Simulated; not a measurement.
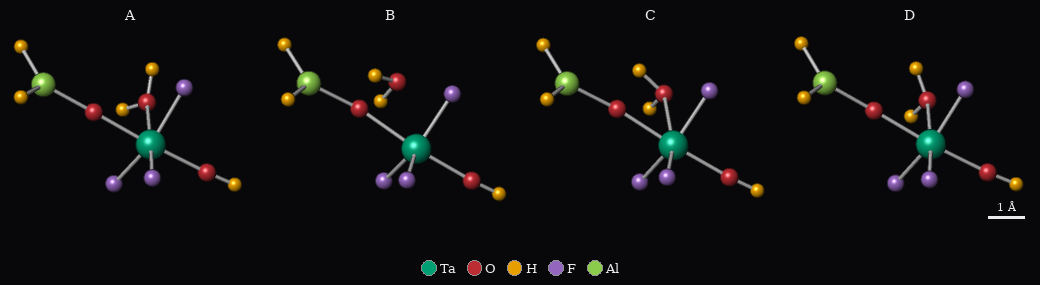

4 geometries from one relaxation of TaAlH₅O₃F₃, in shuffled order. A ball-and-stick model, seen from a free direction.

The run was meant to prepare an end point of a later path (reaction) calculation, from a guessed geometry; whether the relaxed structure still is that end point isn't judged here.

Level of theory: RHF/def2-SVP. Settings: no spin polarisation; force threshold 0.03 eV/Å; at most 50 steps.

Put them in the order of the run, from the start to the converged end.

B, C, D, A. They are steps 0, 3, 6, 16, at +0.799 eV, +0.334 eV, +0.032 eV relative to the last. The atom that moves furthest after the best rigid fit is an H atom (1.11 Å). By element the largest moves are H 1.11 Å, O 0.76 Å, F 0.30 Å, Ta 0.26 Å, Al 0.18 Å. Near-neighbour distances that change, for instance: O–Ta 3.205 → 2.301 Å, H–Ta 3.567 → 2.881 Å, H–Ta 2.985 → 2.881 Å, O–Ta 1.975 → 1.913 Å. New bonds form, among them: O–Ta (3.20 → 2.30 Å). Among the angles between lasting bonds that change: Ta–O–Al 162.2° → 176.5°, F–Ta–F 141.0° → 152.2°, O–Ta–O 167.5° → 173.5°. The energy falls by 0.799 eV in 14 accepted moves (16 points after the start). The largest force component goes from 1.3 to 0.0057 eV/Å. The line search rejected the trial steps at points 7, 10 of the run, counted from 0. The forces were under the threshold at step 13 (counted from 0), but the run went on from there.

Limits of the set-up: the start holds two separate molecules, 2.2 Å apart at their closest, whose relative position is a soft coordinate and is computed without a dispersion correction; Hartree-Fock leaves out electron correlation.

Time and hardware: the run behind this (13 atoms in its input) needed 48 s of wall time on 4 threads of Arm Neoverse V2, with a peak memory of 0.48 GiB. Command: `dft run input.yaml --threads 4 --pin off --max-ram 5120MiB --backend cpu --events-out ev --progress --plain --runs-dir out`. The host was shared with other jobs. The program was a development build.
